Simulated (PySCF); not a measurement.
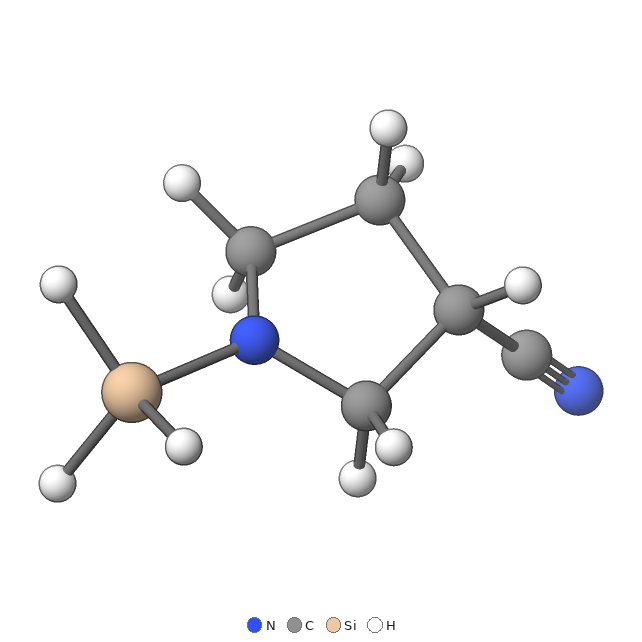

Computed geometry: GFN2-xTB optimisation. No frequency run is at hand to confirm it as a minimum. Level of theory: B3LYP/def2-SVPD, gas phase (PySCF 2.14.0). Excitations: vertical, linear response.

Estimate the dipole moment.

Answer. 3.67 D.

Estimate the HOMO–LUMO gap.

Answer. 6.38 eV.

Give the HOMO energy (Kohn–Sham orbital) at this level.

Answer. −6.63 eV.

What is the lowest vertical singlet excitation?

Answer. 5.38 eV.

The geometry is semi-empirical. Around Si such bond lengths and angles can be off by a tenth of an ångström or more and by several degrees, and values that hang on the shape move with them.

Time and hardware: the TDDFT B3LYP/def2-SVPD run behind this (18 atoms in its input) took 52 s of wall time on one thread (processor not recorded).
